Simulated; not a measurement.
# Molecular dynamics, with input and output: C4H9Cl3Ge (part 4 of 4)

Continued. System: C4H9Cl3Ge, SMILES C[C](C)(C)[Ge]([Cl])([Cl])[Cl]. Method: RKS BLYP-d3bjatm/def2-SVP. The geometry comes from this level: PBE0-D4/def2-TZVP.

Geometry of the input (Å):
```
C  1.3922  0.7637  0.1641
C  0.1168  -0.0695  0.1520
C  0.4218  -1.5341  -0.1360
C  -0.6503  0.0838  1.4593
Ge -1.0285  0.6042  -1.3007
Cl -1.5433  2.6651  -1.0156
Cl -0.0630  0.4543  -3.2084
Cl -2.8659  -0.4908  -1.4370
H  2.0452  0.4055  0.9672
H  1.1868  1.8206  0.3489
H  1.9432  0.6791  -0.7754
H  -0.4862  -2.1408  -0.1675
H  1.0598  -1.9296  0.6617
H  0.9540  -1.6613  -1.0815
H  -0.0299  -0.2859  2.2828
H  -1.5783  -0.4926  1.4572
H  -0.8937  1.1279  1.6689
```

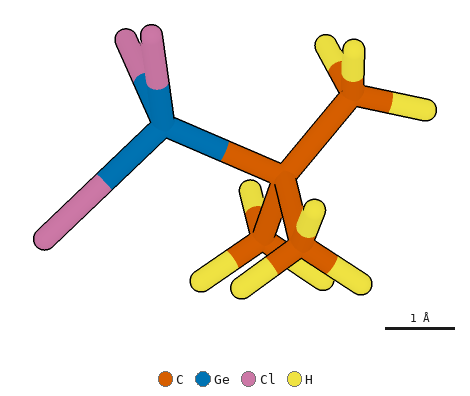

Fig. 1: The geometry at step 43 of the log (stick view, seen on its broad side).

### Trajectory as extended XYZ, continued
```
17
Properties=species:S:1:pos:R:3:forces:R:3 step=36 time_fs=18.0 energy=-98361.78409 temperature=340.5
C     1.3857    0.7885    0.2223   -0.5737  -1.0893   0.1644
C     0.1047   -0.1390    0.1189    1.3854   0.5682   1.0327
C     0.4067   -1.6075   -0.2208    0.2964  -1.9241  -0.2447
C    -0.7888    0.2152    1.3758    0.9820  -0.9422  -0.7042
Ge   -0.9667    0.5587   -1.2857   -1.2874   1.8973  -1.6423
Cl   -1.6074    2.8195   -0.9427    0.5879  -1.4821  -0.2058
Cl   -0.0668    0.4151   -3.2872    0.0399   0.0776   0.1416
Cl   -2.8483   -0.5185   -1.3908   -0.3376  -0.1758  -0.0449
H     1.9128    0.4699    1.1699   -0.1677   0.6708  -0.5111
H     1.0354    1.8340    0.1793    0.2891   0.2105   0.5889
H     2.0606    0.6678   -0.6308    0.2935  -0.2525  -0.2998
H    -0.5201   -2.2251   -0.4107    0.1695   0.5573   0.3664
H     0.9435   -2.1940    0.6327   -0.3993   1.0098  -1.0472
H     0.9640   -1.7846   -1.2292   -0.2916   0.6485   1.4854
H    -0.1916   -0.0639    2.2874   -0.3711   0.4780  -0.2269
H    -1.6707   -0.4601    1.3289   -0.2441   0.6366   0.2729
H    -0.9713    1.3243    1.2429   -0.3712  -0.8886   0.8747
17
Properties=species:S:1:pos:R:3:forces:R:3 step=37 time_fs=18.5 energy=-98361.75054 temperature=323.6
C     1.3856    0.7892    0.2223   -0.8991  -1.3255   0.5485
C     0.1061   -0.1408    0.1207    1.4027   0.6470   1.0041
C     0.4082   -1.6099   -0.2212    0.2418  -1.9797  -0.2580
C    -0.7919    0.2178    1.3750    1.1785  -0.6908  -0.8510
Ge   -0.9656    0.5585   -1.2860   -1.2803   1.8826  -1.6296
Cl   -1.6087    2.8225   -0.9408    0.5967  -1.5037  -0.2128
Cl   -0.0667    0.4140   -3.2895    0.0322   0.0815   0.1604
Cl   -2.8484   -0.5196   -1.3895   -0.3233  -0.1648  -0.0458
H     1.9040    0.4731    1.1673   -0.0656   0.6203  -0.3449
H     1.0425    1.8249    0.1801    0.1404   0.5636   0.5721
H     2.0530    0.6661   -0.6129    0.6942  -0.3355  -0.8127
H    -0.5275   -2.2159   -0.4158    0.2397   0.5357   0.3799
H     0.9430   -2.2125    0.6294   -0.4537   1.1073  -1.1019
H     0.9636   -1.7868   -1.2337   -0.3137   0.6586   1.5375
H    -0.2037   -0.0590    2.2851   -0.2662   0.4394  -0.0825
H    -1.6604   -0.4524    1.3180   -0.5990   0.3867   0.2898
H    -0.9822    1.3268    1.2425   -0.3253  -0.9226   0.8468
17
Properties=species:S:1:pos:R:3:forces:R:3 step=38 time_fs=19.0 energy=-98361.71899 temperature=307.8
C     1.3854    0.7896    0.2224   -1.2187  -1.5221   0.8690
C     0.1078   -0.1425    0.1227    1.4042   0.7225   0.9682
C     0.4098   -1.6127   -0.2216    0.1477  -1.9489  -0.2467
C    -0.7949    0.2204    1.3741    1.3631  -0.4644  -0.9923
Ge   -0.9645    0.5584   -1.2864   -1.2690   1.8677  -1.6109
Cl   -1.6099    2.8254   -0.9390    0.6045  -1.5242  -0.2196
Cl   -0.0666    0.4129   -3.2919    0.0247   0.0847   0.1785
Cl   -2.8486   -0.5208   -1.3883   -0.3088  -0.1542  -0.0466
H     1.8951    0.4778    1.1638    0.0547   0.5492  -0.1412
H     1.0500    1.8172    0.1822   -0.0023   0.8936   0.5439
H     2.0471    0.6637   -0.5969    1.0698  -0.4133  -1.2879
H    -0.5343   -2.2053   -0.4201    0.2836   0.4908   0.3841
H     0.9414   -2.2283    0.6235   -0.4735   1.1605  -1.0958
H     0.9624   -1.7875   -1.2345   -0.3014   0.6520   1.5143
H    -0.2163   -0.0531    2.2826   -0.1473   0.3860   0.0851
H    -1.6516   -0.4438    1.3079   -0.9507   0.1218   0.2963
H    -0.9939    1.3271    1.2440   -0.2807  -0.9016   0.8017
17
Properties=species:S:1:pos:R:3:forces:R:3 step=39 time_fs=19.5 energy=-98361.69903 temperature=298.1
C     1.3849    0.7897    0.2227   -1.4826  -1.6569   1.0616
C     0.1097   -0.1440    0.1249    1.3893   0.7930   0.9267
C     0.4114   -1.6160   -0.2221    0.0157  -1.8317  -0.2091
C    -0.7976    0.2228    1.3730    1.5111  -0.2939  -1.1211
Ge   -0.9635    0.5583   -1.2869   -1.2540   1.8528  -1.5867
Cl   -1.6111    2.8282   -0.9371    0.6115  -1.5437  -0.2262
Cl   -0.0664    0.4119   -3.2943    0.0174   0.0874   0.1959
Cl   -2.8487   -0.5220   -1.3870   -0.2941  -0.1440  -0.0476
H     1.8863    0.4838    1.1600    0.1882   0.4611   0.0903
H     1.0575    1.8116    0.1856   -0.1245   1.1619   0.5053
H     2.0437    0.6602   -0.5839    1.3617  -0.4723  -1.6531
H    -0.5404   -2.1936   -0.4234    0.3000   0.4243   0.3783
H     0.9386   -2.2414    0.6149   -0.4591   1.1672  -1.0297
H     0.9606   -1.7866   -1.2316   -0.2548   0.6294   1.4151
H    -0.2293   -0.0462    2.2803   -0.0228   0.3212   0.2648
H    -1.6450   -0.4349    1.2984   -1.2642  -0.1308   0.2954
H    -1.0062    1.3253    1.2475   -0.2388  -0.8250   0.7400
17
Properties=species:S:1:pos:R:3:forces:R:3 step=40 time_fs=20.0 energy=-98361.70076 temperature=299.3
C     1.3840    0.7895    0.2232   -1.6396  -1.7116   1.0737
C     0.1119   -0.1454    0.1273    1.3571   0.8571   0.8815
C     0.4130   -1.6195   -0.2227   -0.1554  -1.6288  -0.1439
C    -0.7999    0.2252    1.3716    1.5955  -0.2123  -1.2294
Ge   -0.9625    0.5583   -1.2874   -1.2358   1.8380  -1.5579
Cl   -1.6122    2.8309   -0.9353    0.6176  -1.5623  -0.2326
Cl   -0.0663    0.4108   -3.2966    0.0102   0.0895   0.2125
Cl   -2.8489   -0.5232   -1.3858   -0.2791  -0.1341  -0.0487
H     1.8779    0.4909    1.1564    0.3271   0.3619   0.3343
H     1.0647    1.8088    0.1902   -0.2135   1.3313   0.4576
H     2.0436    0.6556   -0.5749    1.5145  -0.4987  -1.8422
H    -0.5458   -2.1808   -0.4258    0.2895   0.3389   0.3626
H     0.9348   -2.2517    0.6039   -0.4101   1.1248  -0.9034
H     0.9581   -1.7841   -1.2254   -0.1735   0.5915   1.2383
H    -0.2424   -0.0386    2.2786    0.0975   0.2496   0.4421
H    -1.6415   -0.4263    1.2896   -1.5007  -0.3401   0.2922
H    -1.0191    1.3215    1.2528   -0.2012  -0.6947   0.6633
17
Properties=species:S:1:pos:R:3:forces:R:3 step=41 time_fs=20.5 energy=-98361.72915 temperature=314.0
C     1.3829    0.7890    0.2239   -1.6538  -1.6759   0.8889
C     0.1144   -0.1466    0.1299    1.3073   0.9135   0.8345
C     0.4145   -1.6235   -0.2232   -0.3687  -1.3425  -0.0520
C    -0.8020    0.2275    1.3700    1.5940  -0.2466  -1.3080
Ge   -0.9616    0.5584   -1.2879   -1.2150   1.8234  -1.5254
Cl   -1.6133    2.8335   -0.9334    0.6229  -1.5799  -0.2389
Cl   -0.0662    0.4098   -3.2989    0.0031   0.0911   0.2284
Cl   -2.8491   -0.5244   -1.3845   -0.2639  -0.1245  -0.0501
H     1.8704    0.4989    1.1537    0.4614   0.2590   0.5699
H     1.0714    1.8092    0.1960   -0.2614   1.3749   0.4015
H     2.0471    0.6498   -0.5703    1.4946  -0.4827  -1.8190
H    -0.5505   -2.1672   -0.4274    0.2540   0.2380   0.3370
H     0.9300   -2.2592    0.5908   -0.3257   1.0304  -0.7159
H     0.9552   -1.7803   -1.2162   -0.0571   0.5398   0.9834
H    -0.2552   -0.0303    2.2780    0.2028   0.1763   0.5999
H    -1.6416   -0.4185    1.2816   -1.6255  -0.4787   0.2923
H    -1.0325    1.3160    1.2597   -0.1689  -0.5156   0.5737
17
Properties=species:S:1:pos:R:3:forces:R:3 step=42 time_fs=21.0 energy=-98361.77962 temperature=339.8
C     1.3814    0.7881    0.2247   -1.5157  -1.5506   0.5406
C     0.1172   -0.1477    0.1327    1.2399   0.9609   0.7868
C     0.4160   -1.6277   -0.2238   -0.6268  -0.9772   0.0626
C    -0.8037    0.2298    1.3681    1.4963  -0.4085  -1.3465
Ge   -0.9606    0.5585   -1.2885   -1.1923   1.8090  -1.4901
Cl   -1.6144    2.8360   -0.9316    0.6273  -1.5965  -0.2451
Cl   -0.0661    0.4087   -3.3012   -0.0040   0.0923   0.2437
Cl   -2.8494   -0.5256   -1.3833   -0.2484  -0.1152  -0.0520
H     1.8639    0.5075    1.1522    0.5787   0.1615   0.7713
H     1.0774    1.8129    0.2027   -0.2674   1.2835   0.3377
H     2.0542    0.6429   -0.5701    1.3044  -0.4226  -1.5921
H    -0.5546   -2.1531   -0.4281    0.1974   0.1257   0.3023
H     0.9244   -2.2643    0.5759   -0.2054   0.8819  -0.4673
H     0.9521   -1.7752   -1.2047    0.0932   0.4766   0.6534
H    -0.2676   -0.0217    2.2788    0.2829   0.1065   0.7200
H    -1.6455   -0.4119    1.2742   -1.6174  -0.5302   0.3004
H    -1.0463    1.3092    1.2679   -0.1426  -0.2973   0.4742
17
Properties=species:S:1:pos:R:3:forces:R:3 step=43 time_fs=21.5 energy=-98361.83812 temperature=369.7
C     1.3797    0.7869    0.2257   -1.2435  -1.3482   0.1046
C     0.1202   -0.1485    0.1356    1.1555   0.9981   0.7395
C     0.4174   -1.6321   -0.2244   -0.9286  -0.5420   0.1910
C    -0.8052    0.2319    1.3660    1.3085  -0.6868  -1.3341
Ge   -0.9598    0.5587   -1.2892   -1.1685   1.7947  -1.4527
Cl   -1.6154    2.8384   -0.9298    0.6310  -1.6119  -0.2513
Cl   -0.0660    0.4077   -3.3035   -0.0111   0.0933   0.2584
Cl   -2.8496   -0.5269   -1.3820   -0.2326  -0.1060  -0.0543
H     1.8588    0.5165    1.1527    0.6659   0.0780   0.9121
H     1.0829    1.8197    0.2102   -0.2378   1.0689   0.2670
H     2.0644    0.6349   -0.5737    0.9810  -0.3256  -1.2110
H    -0.5583   -2.1386   -0.4282    0.1247   0.0066   0.2595
H     0.9183   -2.2674    0.5599   -0.0506   0.6797  -0.1607
H     0.9493   -1.7689   -1.1916    0.2727   0.4053   0.2587
H    -0.2793   -0.0128    2.2813    0.3299   0.0449   0.7864
H    -1.6533   -0.4065    1.2676   -1.4750  -0.4943   0.3186
H    -1.0605    1.3018    1.2773   -0.1215  -0.0547   0.3684
17
Properties=species:S:1:pos:R:3:forces:R:3 step=44 time_fs=22.0 energy=-98361.88643 temperature=394.4
C     1.3776    0.7854    0.2267   -0.8718  -1.0901  -0.3263
C     0.1235   -0.1491    0.1386    1.0548   1.0241   0.6928
C     0.4186   -1.6365   -0.2249   -1.2647  -0.0529   0.3188
C    -0.8063    0.2340    1.3636    1.0510  -1.0475  -1.2619
Ge   -0.9589    0.5590   -1.2899   -1.1443   1.7804  -1.4142
Cl   -1.6164    2.8407   -0.9281    0.6341  -1.6261  -0.2575
Cl   -0.0659    0.4067   -3.3058   -0.0181   0.0940   0.2725
Cl   -2.8499   -0.5281   -1.3808   -0.2167  -0.0970  -0.0572
H     1.8553    0.5256    1.1553    0.7117   0.0149   0.9699
H     1.0877    1.8290    0.2183   -0.1840   0.7598   0.1899
H     2.0770    0.6262   -0.5802    0.5809  -0.2052  -0.7463
H    -0.5616   -2.1242   -0.4276    0.0427  -0.1143   0.2103
H     0.9121   -2.2687    0.5435    0.1340   0.4295   0.1941
H     0.9472   -1.7617   -1.1779    0.4707   0.3309  -0.1787
H    -0.2902   -0.0037    2.2858    0.3402  -0.0056   0.7880
H    -1.6647   -0.4023    1.2617   -1.2174  -0.3865   0.3453
H    -1.0749    1.2942    1.2875   -0.1032   0.1916   0.2603
17
Properties=species:S:1:pos:R:3:forces:R:3 step=46 time_fs=23.0 energy=-98361.90167 temperature=402.9
C     1.3731    0.7818    0.2285    0.0226  -0.5090  -0.8850
C     0.1306   -0.1498    0.1452    0.8095   1.0379   0.6012
C     0.4201   -1.6455   -0.2258   -1.9374   0.9754   0.4940
C    -0.8081    0.2374    1.3580    0.4376  -1.8072  -0.9258
Ge   -0.9574    0.5597   -1.2914   -1.0972   1.7514  -1.3360
Cl   -1.6183    2.8449   -0.9246    0.6386  -1.6505  -0.2704
Cl   -0.0657    0.4046   -3.3103   -0.0318   0.0956   0.2989
Cl   -2.8505   -0.5306   -1.3783   -0.1843  -0.0790  -0.0642
H     1.8535    0.5440    1.1674    0.6591  -0.0448   0.8021
H     1.0963    1.8522    0.2358   -0.0555   0.0138   0.0232
H     2.1053    0.6075   -0.5973   -0.2335   0.0488   0.1768
H    -0.5682   -2.0963   -0.4250   -0.1187  -0.3430   0.1007
H     0.9011   -2.2691    0.5129    0.5421  -0.1482   0.9584
H     0.9467   -1.7449   -1.1527    0.8424   0.1961  -1.0217
H    -0.3096    0.0142    2.3001    0.2603  -0.0717   0.5909
H    -1.6953   -0.3963    1.2525   -0.4990  -0.0615   0.4055
H    -1.1045    1.2810    1.3096   -0.0550   0.5959   0.0513
17
Properties=species:S:1:pos:R:3:forces:R:3 step=47 time_fs=23.5 energy=-98361.86717 temperature=385.8
C     1.3709    0.7799    0.2291    0.4861  -0.2298  -0.9520
C     0.1344   -0.1498    0.1486    0.6674   1.0240   0.5555
C     0.4203   -1.6497   -0.2260   -2.1890   1.4363   0.5057
C    -0.8088    0.2386    1.3549    0.1277  -2.1000  -0.6715
Ge   -0.9567    0.5601   -1.2922   -1.0753   1.7367  -1.2970
Cl   -1.6191    2.8468   -0.9228    0.6403  -1.6605  -0.2772
Cl   -0.0656    0.4036   -3.3126   -0.0383   0.0966   0.3110
Cl   -2.8508   -0.5318   -1.3770   -0.1680  -0.0699  -0.0681
H     1.8549    0.5531    1.1765    0.5670  -0.0491   0.5937
H     1.1003    1.8643    0.2448   -0.0010  -0.3500  -0.0623
H     2.1191    0.5982   -0.6058   -0.5761   0.1612   0.5534
H    -0.5718   -2.0835   -0.4233   -0.1825  -0.4426   0.0452
H     0.8973   -2.2694    0.5007    0.7221  -0.4161   1.2936
H     0.9493   -1.7358   -1.1434    0.9607   0.1449  -1.3223
H    -0.3183    0.0229    2.3096    0.1857  -0.0912   0.4097
H    -1.7129   -0.3938    1.2493   -0.1145   0.1023   0.4280
H    -1.1196    1.2762    1.3210   -0.0122   0.7071  -0.0453
17
Properties=species:S:1:pos:R:3:forces:R:3 step=48 time_fs=24.0 energy=-98361.81819 temperature=361.4
C     1.3687    0.7779    0.2296    0.9314   0.0231  -0.8881
C     0.1383   -0.1496    0.1522    0.5142   0.9957   0.5090
C     0.4201   -1.6537   -0.2262   -2.3181   1.8041   0.4590
C    -0.8095    0.2394    1.3517   -0.1667  -2.2836  -0.3757
Ge   -0.9560    0.5606   -1.2931   -1.0549   1.7218  -1.2581
Cl   -1.6199    2.8487   -0.9211    0.6416  -1.6689  -0.2844
Cl   -0.0655    0.4026   -3.3148   -0.0444   0.0979   0.3222
Cl   -2.8511   -0.5331   -1.3758   -0.1517  -0.0608  -0.0722
H     1.8578    0.5620    1.1870    0.4447  -0.0456   0.3325
H     1.1043    1.8756    0.2535    0.0389  -0.6718  -0.1459
H     2.1315    0.5893   -0.6130   -0.8534   0.2565   0.8505
H    -0.5759   -2.0717   -0.4215   -0.2261  -0.5282  -0.0074
H     0.8952   -2.2708    0.4915    0.8486  -0.6187   1.5368
H     0.9541   -1.7263   -1.1371    0.9974   0.1055  -1.4766
H    -0.3266    0.0315    2.3200    0.1020  -0.1060   0.1949
H    -1.7308   -0.3909    1.2471    0.2458   0.2409   0.4399
H    -1.1346    1.2732    1.3323    0.0508   0.7380  -0.1361
17
Properties=species:S:1:pos:R:3:forces:R:3 step=49 time_fs=24.5 energy=-98361.76853 temperature=336.4
C     1.3667    0.7758    0.2298    1.3424   0.2425  -0.7237
C     0.1424   -0.1492    0.1559    0.3516   0.9528   0.4609
C     0.4194   -1.6572   -0.2263   -2.2880   2.0457   0.3674
C    -0.8103    0.2397    1.3484   -0.4400  -2.3435  -0.0544
Ge   -0.9553    0.5611   -1.2941   -1.0362   1.7067  -1.2194
Cl   -1.6207    2.8504   -0.9194    0.6425  -1.6755  -0.2919
Cl   -0.0654    0.4016   -3.3170   -0.0501   0.0995   0.3325
Cl   -2.8514   -0.5343   -1.3746   -0.1355  -0.0517  -0.0763
H     1.8617    0.5708    1.1983    0.3062  -0.0415   0.0479
H     1.1083    1.8853    0.2620    0.0624  -0.9358  -0.2254
H     2.1419    0.5810   -0.6181   -1.0620   0.3327   1.0663
H    -0.5805   -2.0611   -0.4197   -0.2447  -0.5977  -0.0549
H     0.8952   -2.2736    0.4860    0.8964  -0.7211   1.6486
H     0.9614   -1.7166   -1.1344    0.9368   0.0741  -1.4602
H    -0.3346    0.0398    2.3310    0.0196  -0.1194  -0.0341
H    -1.7481   -0.3876    1.2460    0.5622   0.3441   0.4391
H    -1.1496    1.2720    1.3433    0.1364   0.6882  -0.2222
17
Properties=species:S:1:pos:R:3:forces:R:3 step=50 time_fs=25.0 energy=-98361.72802 temperature=315.9
C     1.3649    0.7739    0.2299    1.7060   0.4253  -0.4920
C     0.1465   -0.1486    0.1596    0.1812   0.8953   0.4104
C     0.4182   -1.6604   -0.2263   -2.0894   2.1480   0.2562
C    -0.8111    0.2395    1.3451   -0.6882  -2.2841   0.2758
Ge   -0.9547    0.5617   -1.2950   -1.0190   1.6913  -1.1808
Cl   -1.6214    2.8520   -0.9178    0.6432  -1.6805  -0.2998
Cl   -0.0653    0.4006   -3.3191   -0.0552   0.1014   0.3417
Cl   -2.8518   -0.5356   -1.3734   -0.1194  -0.0424  -0.0801
H     1.8663    0.5796    1.2097    0.1651  -0.0424  -0.2328
H     1.1126    1.8928    0.2699    0.0693  -1.1335  -0.2988
H     2.1498    0.5734   -0.6207   -1.2032   0.3896   1.2046
H    -0.5857   -2.0520   -0.4180   -0.2356  -0.6501  -0.0954
H     0.8973   -2.2782    0.4844    0.8517  -0.7048   1.6098
H     0.9709   -1.7066   -1.1352    0.7806   0.0444  -1.2802
H    -0.3426    0.0478    2.3418   -0.0531  -0.1340  -0.2592
H    -1.7640   -0.3833    1.2459    0.8232   0.4078   0.4251
H    -1.1642    1.2724    1.3537    0.2428   0.5687  -0.3046
```

Run time: the run behind this (17 atoms in its input) needed 2 min on one NVIDIA H100 GPU, with 4 threads of AMD EPYC 7R13. The command was `dft run in.yaml --threads 4 --pin off --events-out ev --progress --plain --max-ram 66560MiB --backend cuda --devices 0, --max-vram 37GiB`. The host and GPU were shared with other jobs. The program was a development build.
